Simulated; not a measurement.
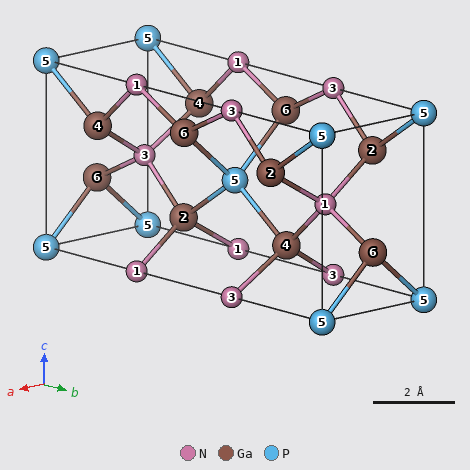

Fig. 1: The structure (ball-and-stick view of the cell 2 times as large as that of the calculation, set on its symmetry axes, seen at an oblique angle; atoms are numbered from 1 in the order of the input). An atom can appear more than once, as a periodic image. Near neighbours in the periodic cell (some may lie outside the picture): N has 4 Ga at 1.96 to 2.01 Å; Ga has 3 N at 1.96 to 2.01 Å and 1 P at 2.32 Å; P has 4 Ga at 2.27 to 2.32 Å; Ga has 2 N at 1.98 Å and 2 P at 2.27 Å.

# Ga3PN2: single-point calculation

Ga3PN2 (Imm2, 6 atoms in the cell), computed with DFT, PBE, plane waves, PAW, no spin polarisation.

The structure was built on a prototype by a generator; it need not be a known phase. The geometry comes from this level: r2SCAN. It belongs to a series of runs on one base structure; here: scf.mixing.ndim = 30. Figures and captions count atoms from 1; the log counts them from 0 in places.

### Input file
```yaml
crystal:
  lattice:
    - [-1.701028392, 5.124359312, 2.3942793418]
    - [1.701028392, -5.124359312, 2.3942793418]
    - [1.701028392, 5.124359312, -2.3942793418]
  atoms:
    - { symbol: "N", position: [0.3269844868, -0.0008350898, 0.3278195766] }
    - { symbol: Ga, position: [0.5358976799, 0.7222547215, 0.8136429584] }
    - { symbol: "N", position: [0.6713453336, -0.0008350898, 0.6721804234] }
    - { symbol: Ga, position: [0.9086117631, 0.7222547215, 0.1863570416] }
    - { symbol: P, position: [-0.0032984815, -0.0032984815, 0.0] }
    - { symbol: Ga, position: [0.3104592182, 0.8104592182, 0.5] }
kpoints:
  mp_grid: { grid: [6, 6, 6] }
hamiltonian:
  xc: pbe
scf:
  occupations: { method: fixed }
  n_extra_bands: 5
  mixing: { ndim: 30 }
  max_iter: 58
output:
  forces: true
  stress: true
  eigenvalues: true
```

Launch command:
```bash
dft run input.yaml --threads 4 --pin off --max-ram 4608MiB --backend cpu --events-out ev --progress --plain --runs-dir out
```

### The program's output
```
basis.fft_grid_basis auto: the FFT boxes are laid along the combinations [[1, 1, 0], [0, 1, 1], [0, 0, 1]] of the cell's own vectors, 4.789, 3.402 and 5.906 Å long. The dense box has 36×24×40 points. Along the cell's own vectors, as sized, it would have 40×40×40, 1.85 times as many. Of the 4 symmetry operations that the crystal satisfies within crystal.symmetry.tolerance (time reversal apart; of a slab, those that keep its plane) the dense box along the cell's own vectors carries 4, and the one as laid loses 3 of those. basis.fft_grid_basis: typed keeps the cell's own vectors: state it where this run's energies or levels are differenced outside the engine with another run's, or held beside a run that keeps those vectors.
scf.n_extra_bands = 5 over 27 filled bands (N_el = 54.0): the run solves 32 bands
Engine: dft, aarch64-unknown-linux-gnu
Pseudopotentials: kind: paw
Pseudopotential: N, paw, valence charge 5, recommended cutoff 420 eV (normal), N.paw
Pseudopotential: Ga, paw, valence charge 13, recommended cutoff 420 eV (normal), Ga.paw
Pseudopotential: P, paw, valence charge 5, recommended cutoff 420 eV (normal), P.paw
Functional definition: PBE
  parameter kappa = 0.804
  parameter beta = 0.06672455060314922
  exchange = pbe_x(kappa = kappa, mu = beta*pi^2/3)
  correlation = pbe_c(beta = beta)
Crystal: 6 atoms, lattice volume = 83.481 Å³
Basis set: ecut = 420 eV, 1597 PW (Γ), FFT grids on a1+a2, a2+a3, a3, exchange–correlation on 72×48×80 points (8 copies of the dense FFT grid, shifted against one another)
Bands: 32, of which v1, the nominal top of the filled ones, is band 27 counted from 1 (26 counted from 0)
Symmetry: 4 space group operations
Space group: Imm2 (ITA 44), of the structure as read, at distance tolerance 4.4e-5 Å
k-points: 46 of 216 (time reversal used)
Non-local potential: N, projectors of the file, l = 0: 2, l = 1: 2, l = 2: 1
Non-local potential: Ga, projectors of the file, l = 0: 2, l = 1: 2, l = 2: 3, l = 3: 1
Non-local potential: P, projectors of the file, l = 0: 2, l = 1: 2, l = 2: 2
PAW form: soft (Blöchl's): semilocal exchange-correlation on the pseudo side does not see the compensation charge
PAW one-centre angular grid: N, 110 points (default); XC on 64 Gauss nodes
PAW one-centre angular grid: Ga, 590 points (default); XC on 64 Gauss nodes
PAW one-centre angular grid: P, 110 points (default); XC on 64 Gauss nodes
Initial density: superposition of atomic densities (neutral atoms: chi_scale 0, normalization atom), corrected by the library's trained network
Initial wavefunctions: pseudopotential atomic-orbital guess
Functional: x = pbe(κ = 0.804, μ = 0.2195149727645171), c = pbe(β = 0.06672455060314922)
SCF iter   1: F=—  HF=-12874.383972 eV  |F-HF|=—  |Δ(HF+E_count)|=         —  Δρ=1.76e-3  dr2=1.28e-3  ethr=1.77e-3  ⟨swp⟩=5.1  Hψ=5128  notcnv=0  defer=132
preconditioner: auto → none  [insulator: Δε(μ)=0.152 eV  Ē_g=14.904 eV  n_scr=20 (ndim 30)  ℏωp=29.9 eV  f_vac=0.000  ε∞_Penn≈5.0]
SCF iter   2: F=—  HF=-12874.384322 eV  |F-HF|=—  |Δ(HF+E_count)|=   3.49e-4  Δρ=8.07e-4  dr2=2.69e-4  ethr=2.37e-6  ⟨swp⟩=3.0  Hψ=3378  notcnv=0  defer=138
SCF iter   3: F=—  HF=-12874.384550 eV  |F-HF|=—  |Δ(HF+E_count)|=   2.29e-4  Δρ=5.40e-4  dr2=3.10e-4  ethr=4.99e-7  ⟨swp⟩=2.0  Hψ=2765  notcnv=0  defer=138
SCF iter   4: F=—  HF=-12874.384479 eV  |F-HF|=—  |Δ(HF+E_count)|=   7.17e-5  Δρ=8.74e-5  dr2=3.35e-6  ethr=4.99e-7  ⟨swp⟩=2.0  Hψ=1858  notcnv=0  defer=135
SCF iter   5: F=—  HF=-12874.384495 eV  |F-HF|=—  |Δ(HF+E_count)|=   1.63e-5  Δρ=2.89e-5  dr2=4.10e-7  ethr=6.20e-9  ⟨swp⟩=2.0  Hψ=2675  notcnv=0  defer=129
SCF iter   6: F=-12874.384496 eV  HF=-12874.384496 eV  |F-HF|=1.19e-9  |Δ(HF+E_count)|=   3.99e-7  Δρ=1.06e-5  dr2=7.69e-8  ethr=1.85e-10  ⟨swp⟩=12.3  Hψ=7959  notcnv=0
SCF 1 converged in 6 iterations: F = -12874.384496 eV  dr2 = 7.69e-8
  greatest PAW one-centre occupation: 0.995 electrons in one spin orbital (limit 2), on the Ga atom at site 1 (counted from 0), in its partial waves of l = 2
SCF converged after 6 iterations
Free energy (F): -12874.384496 eV
Harris-Foulkes:  -12874.384496 eV  (|F-HF|=1.19e-9)
Internal energy: -12874.384496 eV  (E = F + TS)
E sigma→0 (E₀):  -12874.384496 eV
Fermi energy:    9.949267 eV
--- Per-component energies (eV) ---
  E_band       = -72.573936
  E_kinetic    = 679.457766
  E_local      = -6246.651463  (includes V_loc(G=0)·N_el)
  E_nonlocal   = 1407.961762
  E_hartree    = 2883.609958
  E_xc         = -388.406209
  E_vxc        = -387.305760  (∫ρ·V_xc dr)
  E_paw        = -6798.653172  (= ΣΔE_a)
  E_vpaw       = -1293.250888  (= ΣTr[D̂ρ^β])
  E_aug_tail   = -0.000167  (compensation charges beyond the density's cutoff)
  E_ewald      = -4411.702971
  E_smearing   = -0.000000  (= −TS)
  E_closure    = 0.000000  (closes the sum)
  Σ components = -12874.384496   (vs F -12874.384496, Δ=0.00e0)
--- Forces (eV/Å), atoms counted from 1 ---
  atom   1  N      0.00000000     0.00653615     0.03576710
  atom   2  Ga     0.00000000     0.02547609    -0.01874432
  atom   3  N     -0.00000000    -0.00653615     0.03576710
  atom   4  Ga    -0.00000000    -0.02547609    -0.01874432
  atom   5  P      0.00000000    -0.00000000    -0.06741921
  atom   6  Ga     0.00000000    -0.00000000     0.03339454
  max |Σ_I F_I| component: 2.09e-5 eV/Å
--- Stress (GPa, compression-positive) ---
        4.322224      -0.000000      -0.000000
       -0.000000       4.448738       0.000000
       -0.000000       0.000000       4.468681
  P = ⅓ Tr σ = 4.4132 GPa (44.132 kbar)
--- Band table (eV; the first three rows and the last of 46) ---
  k-point 0: bands = ["-6.8480", "-6.3142", "-5.1884", "-5.1735", "-5.1469", "-5.0541", "-5.0472", "-5.0113", "-5.0110", "-4.9740", "-4.9647", "-4.9545", "-4.9498", "-4.9455", "-4.8521", "-4.8186", "-3.3374", "-0.9596", "2.8168", "2.8322", "4.4416", "4.6223", "6.1231", "7.1032", "8.7058", "8.7390", "9.8496", "10.1015", "12.6450", "13.4739", "14.6637", "15.3691"]
  k-point 1: bands = ["-6.7396", "-6.3103", "-5.1953", "-5.1673", "-5.1136", "-5.0612", "-5.0454", "-5.0247", "-5.0163", "-4.9869", "-4.9810", "-4.9480", "-4.9046", "-4.8705", "-4.8313", "-4.7588", "-3.2970", "-0.8228", "2.8309", "2.9178", "4.7058", "4.9629", "5.3541", "6.1732", "7.9522", "8.2378", "8.5786", "11.3930", "13.4477", "13.8261", "15.1038", "15.2842"]
  k-point 2: bands = ["-6.5424", "-6.3177", "-5.2141", "-5.1389", "-5.0921", "-5.0684", "-5.0495", "-5.0237", "-4.9901", "-4.9762", "-4.9672", "-4.9340", "-4.8745", "-4.8550", "-4.8505", "-4.2850", "-3.2850", "-0.6241", "2.6727", "2.8174", "4.7230", "5.0323", "5.5194", "5.6257", "6.3742", "7.1577", "8.0508", "12.2234", "12.9788", "13.5217", "14.0433", "14.3432"]
  k-point 45: bands = ["-6.6334", "-6.4309", "-5.2329", "-5.1702", "-5.1041", "-5.0960", "-5.0251", "-5.0132", "-4.9982", "-4.9884", "-4.9678", "-4.9343", "-4.9162", "-4.8656", "-4.8062", "-4.5422", "-4.0720", "-1.5297", "2.5042", "4.6552", "5.1758", "5.7537", "6.2063", "6.8092", "7.2424", "7.5543", "9.9493", "10.6475", "12.7848", "13.0069", "14.2870", "14.4755"]
```

### Results in brief

- outcome: converged
- space group (tolerance 0.01 Å): Imm2 (44)
- electrons treated: 54
- free energy: −12874.3845 eV
- Fermi energy: 9.949 eV
- gap on the k-point mesh: 0.15 eV
- pressure: 4.41 GPa
- largest force (length of the vector): 0.067 eV/Å
- hardware: 4 threads of Arm Neoverse V1, 112 GiB of memory available, shared host
- wall time: 3.7 s (CPU time 14 s)
- peak memory: 0.38 GiB

Settings chosen away from the usual ones: scf.mixing.ndim = 30.
